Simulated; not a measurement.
# STM images of Pb(531)

Constant-current images of Pb(531), simulated with PBE-D3(BJ), 10 × 10 k-points in the plane, at a sample bias of −2 V and +2 V. Heights count from the topmost atom.

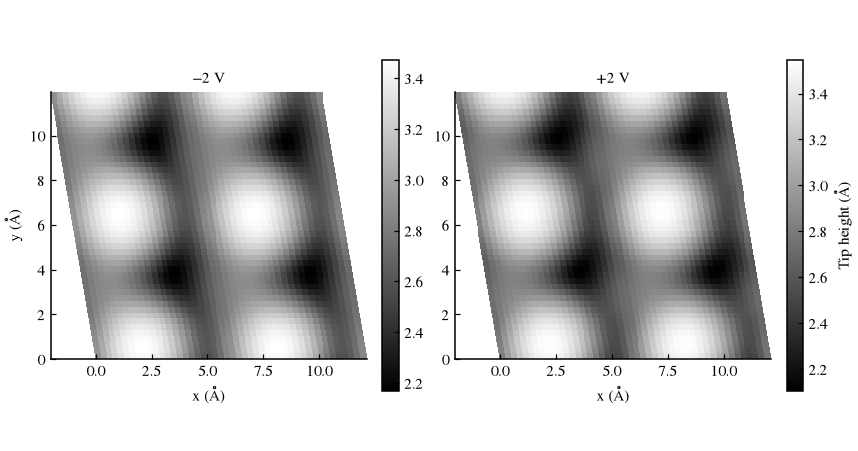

At −2 V, where electrons tunnel out of filled states of the sample, the tip stands highest over a Pb atom of the outermost layer, and its height varies by 1.30 Å. At +2 V, where electrons tunnel into empty states of the sample, the tip stands highest over a Pb atom of the outermost layer, and its height varies by 1.44 Å. Both polarities show the maximum at the same kind of site. The images rest on the density of states at the tip's centre (Tersoff–Hamann), without a real tip's shape or forces.

The run (SCF and DOS, PBE-D3(BJ), Pb, 11 atoms, k-mesh 10×10×1, cutoff 420 eV) took 3.2 min on 4 threads of Arm Neoverse V2, shared host.
